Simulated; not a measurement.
A series of calculations on C4H11NO

Part 1: Relaxation

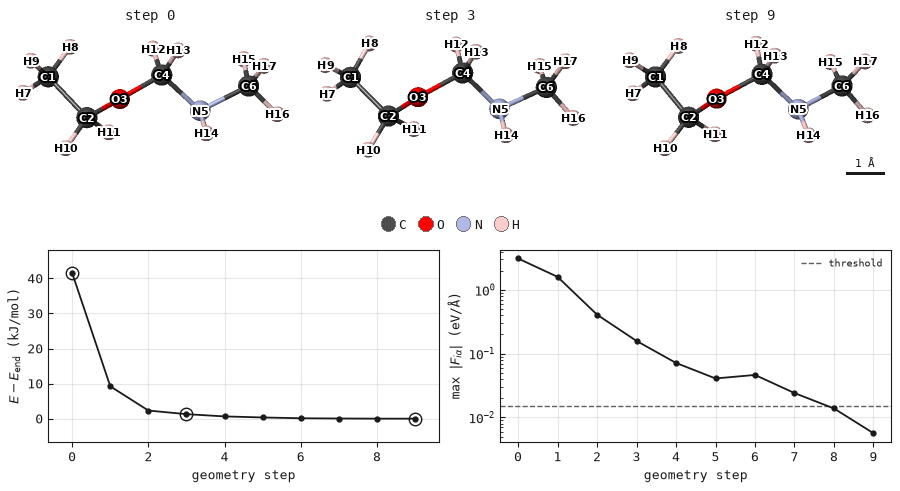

Frames of a relaxation of C4H11NO, marked on the history of the run. Style: ball-and-stick. Shown at a tilt.

The run was meant to prepare an end point of a later path (torsion) calculation, from a guessed geometry; whether the relaxed structure still is that end point isn't judged here.

Computed with RKS PBE-D4/def2-SVP. (no spin polarisation; force threshold 0.015 eV/Å; at most 40 steps)

Describe the path.

After 9 geometry steps the energy has fallen by 41.5 kJ/mol. The largest force component goes from 3.1 to 0.0057 eV/Å. H13 moves most after the best rigid fit: 0.51 Å. Largest moves by element: H 0.51 Å, C 0.25 Å, O 0.21 Å, N 0.16 Å. Among the contacts that change: O3–C4 1.343 → 1.407 Å, C4–H13 1.065 → 1.120 Å, C1–H9 1.058 → 1.109 Å, C1–H7 1.077 → 1.109 Å. Among the angles between lasting bonds that change: O3–C4–H13 115.2° → 104.6°, H7–C1–H9 115.2° → 108.3°, C2–C1–H8 106.1° → 111.8°. From step 0 to 3: H13 moves most (0.33 Å), energy −40.2 kJ/mol. From step 3 to 9: H16 moves most (0.29 Å), energy −1.29 kJ/mol.

Part 2: Relaxation

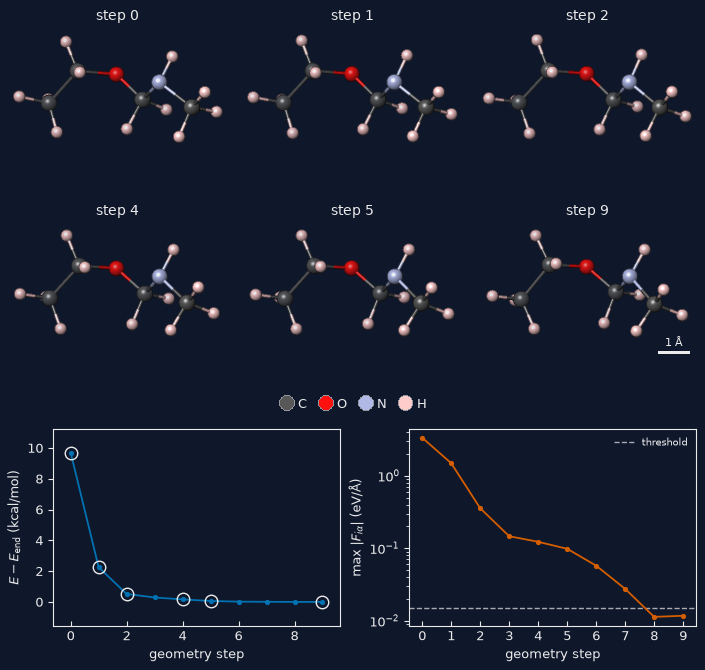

Frames of a relaxation of C4H11NO, marked on the history of the run. A ball-and-stick model, seen at a tilt.

The run was meant to prepare an end point of a later path (torsion) calculation, from a guessed geometry; whether the relaxed structure still is that end point isn't judged here.

Level of theory: RKS PBE-D4/def2-SVP.

Input
```yaml
crystal:
  periodic: [false, false, false]
  atoms:
    - { symbol: C, position_ang: [0.6298, -2.4926, -0.6641] }
    - { symbol: C, position_ang: [0.9557, -1.0248, -1.0381] }
    - { symbol: O, position_ang: [2.10871, -0.95879, -1.85224] }
    - { symbol: C, position_ang: [3.30292, -0.88079, -1.24353] }
    - { symbol: "N", position_ang: [3.55788, 0.47053, -0.74167] }
    - { symbol: C, position_ang: [4.92455, 0.63096, -0.21157] }
    - { symbol: H, position_ang: [0.4965, -3.0552, -1.5733] }
    - { symbol: H, position_ang: [-0.3205, -2.4649, -0.1248] }
    - { symbol: H, position_ang: [1.352, -2.8815, 0.0049] }
    - { symbol: H, position_ang: [0.12763, -0.65955, -1.64071] }
    - { symbol: H, position_ang: [1.08443, -0.3788, -0.17057] }
    - { symbol: H, position_ang: [3.34695, -1.596, -0.35747] }
    - { symbol: H, position_ang: [4.13331, -1.19207, -1.83293] }
    - { symbol: H, position_ang: [3.49347, 1.05841, -1.55502] }
    - { symbol: H, position_ang: [5.06096, -0.03643, 0.66951] }
    - { symbol: H, position_ang: [5.09753, 1.6731, 0.08904] }
    - { symbol: H, position_ang: [5.69098, 0.40553, -0.97157] }
basis:
  gaussian: { orbitals: def2-SVP }
hamiltonian:
  xc: pbe
  dispersion: d4
relax:
  f_tol: 0.015
  max_steps: 40
```

Command:
```bash
dft run input.yaml --threads 2 --pin off --max-ram 3072MiB --backend cpu --events-out ev --progress --plain --runs-dir out
```

Q: Describe the path.

A: The atom that moves furthest after the best rigid fit is H13 (0.50 Å). By element the largest moves are H 0.50 Å, C 0.25 Å, O 0.22 Å, N 0.16 Å. Near-neighbour distances that change, for instance: O3–C4 1.343 → 1.406 Å, C4–H13 1.065 → 1.120 Å, C1–H9 1.058 → 1.110 Å, C1–H7 1.077 → 1.109 Å. Among the angles between lasting bonds that change: O3–C4–H13 115.2° → 104.6°, H7–C1–H9 115.2° → 107.9°, N5–C4–H13 108.9° → 114.3°. After 9 geometry steps the energy has fallen by 9.70 kcal/mol. Largest force component: 3.3 eV/Å at the start, 0.012 eV/Å at the end. From step 0 to 1: H13 moves most (0.10 Å), energy −7.44 kcal/mol. From step 1 to 2: H13 moves most (0.13 Å), energy −1.74 kcal/mol. From step 2 to 4: H15 moves most (0.16 Å), energy −0.35 kcal/mol. From step 4 to 5: H8 moves most (0.06 Å), energy −0.11 kcal/mol. From step 5 to 9: H9 moves most (0.14 Å), energy −0.06 kcal/mol.

```tsv
step	E − E(0), kcal/mol	largest force component, eV/Å
0	0.00	3.3445
1	-7.44	1.4880
2	-9.18	0.3562
3	-9.41	0.1465
4	-9.53	0.1227
5	-9.64	0.0983
6	-9.68	0.0575
7	-9.69	0.0275
8	-9.70	0.0113
9	-9.70	0.0117
```

Part 3: Path

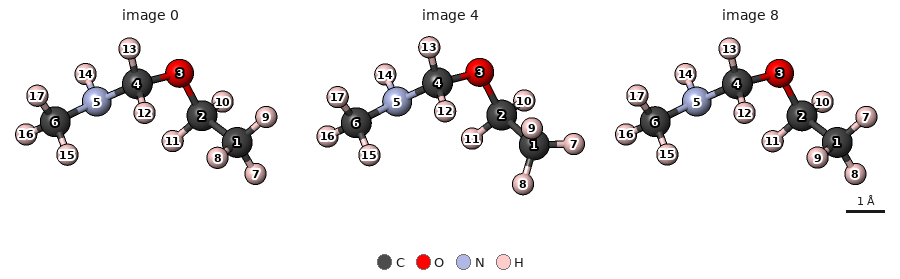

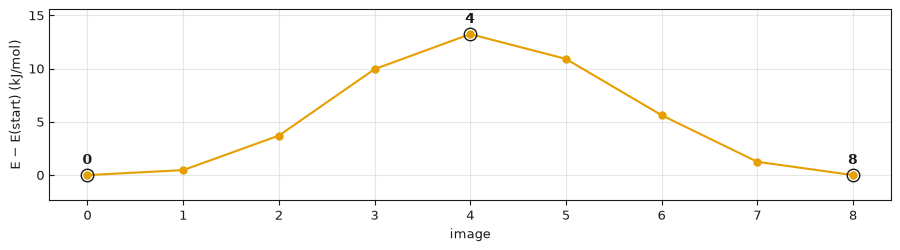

A search for the minimum-energy path of C$_{4}$H$_{11}$NO by the nudged elastic band. Images are numbered from 0 (start) to 8 (end). Style: ball-and-stick. Shown from a free direction.

These are results of an electronic-structure code, RKS PBE-D4/def2-SVP, not measurements. Run with 7 movable images; climbing image; force threshold 0.05 eV/Å; iteration limit 60; starting path through a guess of the saddle point.

**What happens along the path, and what is the barrier?**

The motion is a rotation about the C1–C2 bond by about 120°. No bond forms or breaks between the ends. The barrier is about 13.2 kJ/mol in both directions, with image 4 at the top; the ends have the same energy. The band converged in 8 iterations. The largest component of the band force went from 7.7 to 0.048 eV/Å. The climbing image converged on the top of the path. Its vibrational analysis gives one imaginary mode (245i cm⁻¹), as a transition state must have.

Wall-clock times: PBE-D4/def2-SVP relaxation (2 runs, 17 atoms), 31 to 33 s each; PBE-D4/def2-SVP vibrational analysis, 3.3 min; PBE-D4/def2-SVP path search (17 atoms), 3.3 min. They ran on 2 threads of AMD EPYC 7R13 (Zen 3). Each time covers all that its run computed. The hosts were shared with other jobs. The program was a development build.
